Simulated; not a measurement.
# BFH₂···PH₃: what the fields show

Input file:

```
crystal:
  periodic: [false, false, false]
  atoms:
    - { symbol: B, position_ang: [-0.010868, 0.191128, 0.068788] }
    - { symbol: H, position_ang: [-0.169092, 0.523816, 1.208427] }
    - { symbol: H, position_ang: [1.073959, 0.085589, -0.45592] }
    - { symbol: F, position_ang: [-1.080614, 0.041091, -0.689694] }
    - { symbol: P, position_ang: [0.166744, -2.715313, 1.169303] }
    - { symbol: H, position_ang: [-0.640184, -2.645542, -0.004541] }
    - { symbol: H, position_ang: [1.387778, -2.58617, 0.441983] }
    - { symbol: H, position_ang: [0.056676, -1.317, 1.438954] }
basis:
  gaussian: { orbitals: def2-SVP }
hamiltonian:
  xc: pbe0
  dispersion: d4
relax:
  f_tol: 0.03
  max_steps: 50
output:
  orbitals: {}
```

Launched as:

```sh
dft run input.yaml --threads 1 --pin off --max-ram 2048MiB --backend cpu --events-out ev --progress --plain --runs-dir out
```

The fields are those of the run's last geometry, not of the input's.

These are results of an electronic-structure code, RKS PBE0-D4/def2-SVP, not measurements.

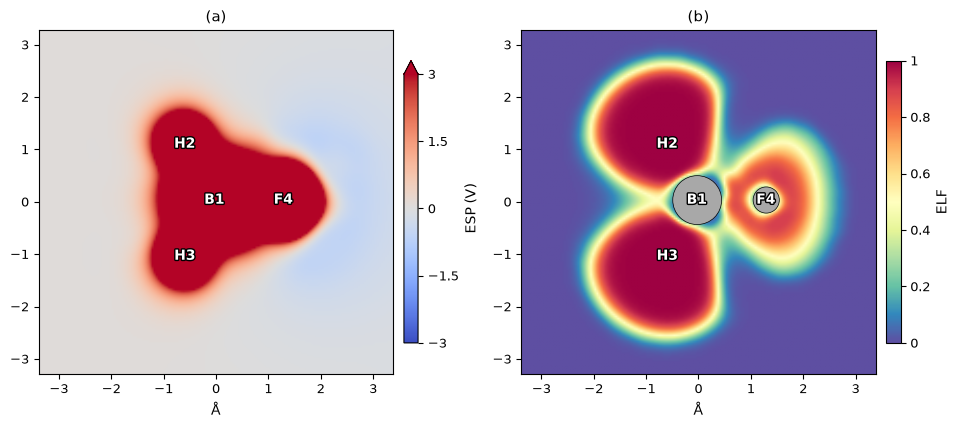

Figure 1. (a) electrostatic potential; (b) ELF on the plane of atoms H2, B1 and H3. Grey discs cover the atomic cores in the ELF map.

What does the map show?

- The section cuts through B, H and F sites.
- B–F (1.32 Å): the ELF peaks at about 0.85 between the atoms; a polar covalent bond.
- B–H (1.21 Å): the ELF climbs to about 1 towards the hydrogen, as it does in any bond to H; an ordinary covalent bond to hydrogen.
- The ELF also peaks beside F4, away from the bonds: lone-pair regions.
- Outside the dense part of the complex the potential is most negative (−0.6 V) near F4.

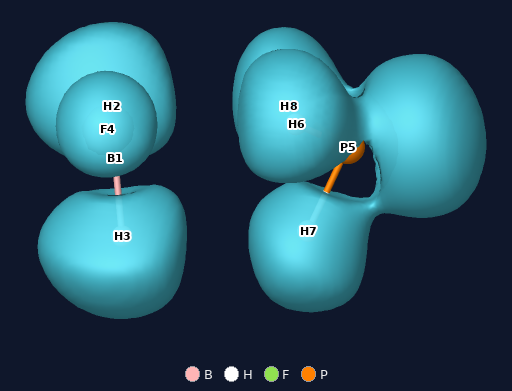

Figure 2. Isosurface of the ELF at 0.75 (cyan), seen from one side. Core shells and regions of very low density are left out.

What do the ELF domains correspond to?

The ELF exceeds this value in two regions around hydrogen nuclei, one region on F in which the atom's valence shell and bonds are merged and one joined region spread over several atoms (H, P), in which their bonds and any lone pairs are merged. Profiles from the grid: B1···P5 (3.56 Å): the ELF is about 0.05 at the midpoint; a weak contact between the two molecules.

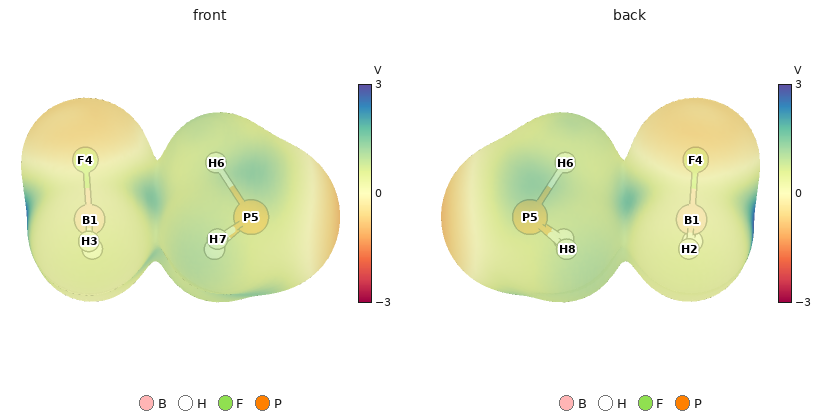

Figure 3. The molecular electrostatic potential painted on the density surface at 0.004 e/bohr³, seen from the front and from behind; red is negative and blue positive.

Where is the surface potential most negative and most positive?

The most negative region (about −0.8 V) lies over P5, the most positive (about +2.6 V) over B1.

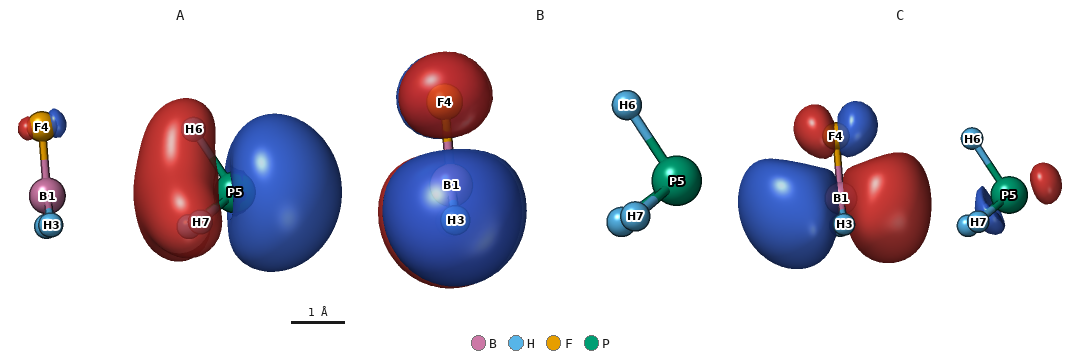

Figure 4. Three frontier orbitals at ±0.1 Å⁻³ᐟ² (blue and red are the two phases), in no order.

Which picture is the HOMO−1, the HOMO and the LUMO?

B is the HOMO−1 (−9.19 eV). It lies mainly on B1 (about 30 %), H2 (about 25 %), H3 (about 25 %) and F4 (about 20 %). A is the HOMO (−7.97 eV). Its weight (Hirshfeld) is mainly on P5 (about 80 %); largely a lone pair of P5. C is the LUMO (−0.95 eV). By Hirshfeld shares it lies mainly on B1 (about 60 %), F4 (about 15 %), H2 (about 5 %) and H3 (about 5 %).

What is the HOMO–LUMO gap?

7.02 eV between the orbital energies.

The PBE0-D4/def2-SVP relaxation behind this (8 atoms in its input) took 29 s of wall time on one thread of Arm Neoverse V2, with a peak memory of 0.14 GiB. The host was shared, and the program was a development build.
